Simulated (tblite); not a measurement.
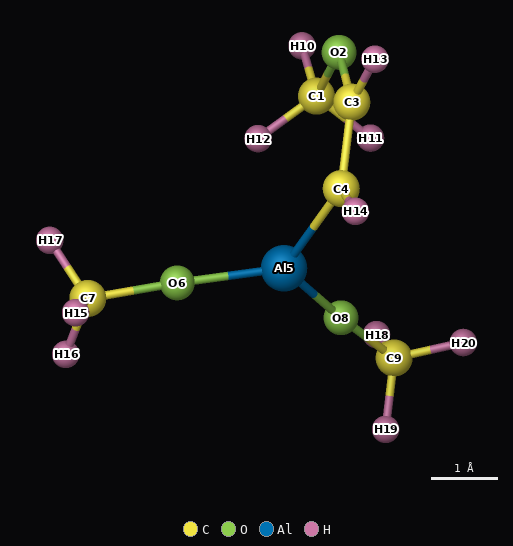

**Figure 1.** The structure (ball-and-stick view, seen at a tilt; atoms are numbered from 1 in the order of the input). Sticks mark near contacts.

**C5H11AlO3: frequency calculation**

C5H11AlO3, computed with GFN2-xTB harmonic vibrations, gas phase (tblite 0.8.0).

It belongs to a series of runs on one base structure; here: constitutional isomer.

## Input file
```
{"job": {"kind": "ir", "xc": "GFN2-xTB", "basis": "xTB"}, "charge": 0, "multiplicity": 1}
C      2.004984    -0.916693    -0.304871
O      2.633718    -0.374341     0.812621
C      1.848807     0.260229     1.723478
C      0.540873     0.507323     1.670295
Al    -0.608540     0.276467     0.081834
O     -0.766135     1.624406    -0.864969
C     -0.948229     2.758419    -1.656292
O     -1.374987    -1.156600    -0.224382
C     -2.002413    -2.390517    -0.397365
H      2.791510    -1.280602    -0.964382
H      1.339722    -1.740560    -0.023387
H      1.394874    -0.164140    -0.841126
H      2.471956     0.536870     2.569407
H      0.168208     1.044935     2.534538
H     -1.176247     3.620871    -1.024349
H     -1.772502     2.608188    -2.358527
H     -0.036569     2.968389    -2.222788
H     -1.617572    -2.886305    -1.292846
H     -3.081028    -2.253730    -0.507847
H     -1.815577    -3.031929     0.468528
```

The first line tells a small driver script what to run in tblite; the rest is the geometry in Å.

Machine: 1 CPU thread, shared host.

Command:
```bash
OMP_NUM_THREADS=1 python <driver script> task.json out
```

## The program's output
```
mode    cm-1     km/mol
  1     -34.3      0.02
  2      20.8      0.00
  3      36.6      0.14
  4      62.9      0.89
  5      77.6      0.11
  6      91.4      0.30
  7     122.1      2.96
  8     137.8      3.45
  9     178.2      1.55
 10     190.2      0.91
 11     194.7     29.10
 12     226.0      0.88
 13     273.4     48.86
 14     328.3     26.50
 15     385.9     48.18
 16     482.2     10.82
 17     655.7     54.36
 18     688.0     29.30
 19     722.3     12.35
 20     753.3     61.52
 21     907.6      0.99
 22     946.4     89.19
 23    1094.1     53.48
 24    1120.0      6.57
 25    1138.8      0.86
 26    1141.4      0.57
 27    1142.1      0.14
 28    1144.7      0.16
 29    1147.5     20.06
 30    1205.9    152.79
 31    1213.9    430.51
 32    1229.5     50.03
 33    1315.6      7.60
 34    1385.8      1.29
 35    1419.7      0.43
 36    1420.9      0.55
 37    1437.9      1.70
 38    1439.8      5.81
 39    1482.8      2.03
 40    1483.4      2.34
 41    1484.1      1.55
 42    1485.2      2.62
 43    1635.7    226.80
 44    2769.4     80.98
 45    2921.3     31.80
 46    2941.0     40.87
 47    2942.2     42.76
 48    2945.5     43.85
 49    2946.4     44.06
 50    2960.2     64.39
 51    2961.9     44.39
 52    2997.9     26.35
 53    3017.1     15.14
 54    3019.3     47.79
```

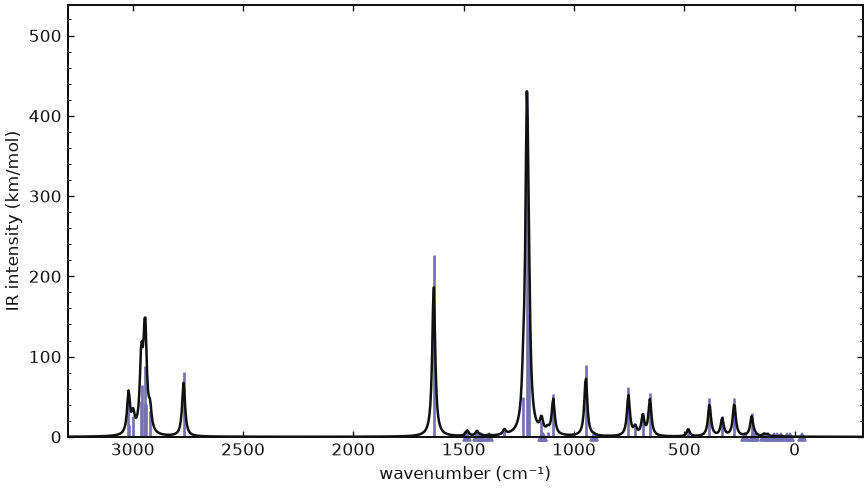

**Figure 2.** Harmonic infrared spectrum, unscaled: sticks (degenerate modes added up, dark ones marked on the axis) with a Lorentzian envelope of 16 cm⁻¹ full width, scaled to the tallest stick; imaginary modes are drawn at negative wavenumbers. 54 modes from 34i to 3019 cm⁻¹, 1 imaginary beyond 8i (34i cm⁻¹): not a clean minimum; so soft a mode can be a shallow saddle, an incomplete relaxation or noise of the force constants. The strongest line is at 1214 cm⁻¹ (431 km/mol).

## Results in brief

```json
{"quantity": "outcome", "value": "converged"}
{"quantity": "total energy", "value": "−806.7537 eV"}
{"quantity": "zero-point energy", "value": "96.4570 kcal/mol"}
{"quantity": "wall time", "value": "1.6 s"}
{"quantity": "peak memory", "value": "0.18 GiB"}
```

Hardware used: one thread of Intel Xeon at 2.7 GHz. The machine was shared with other jobs.
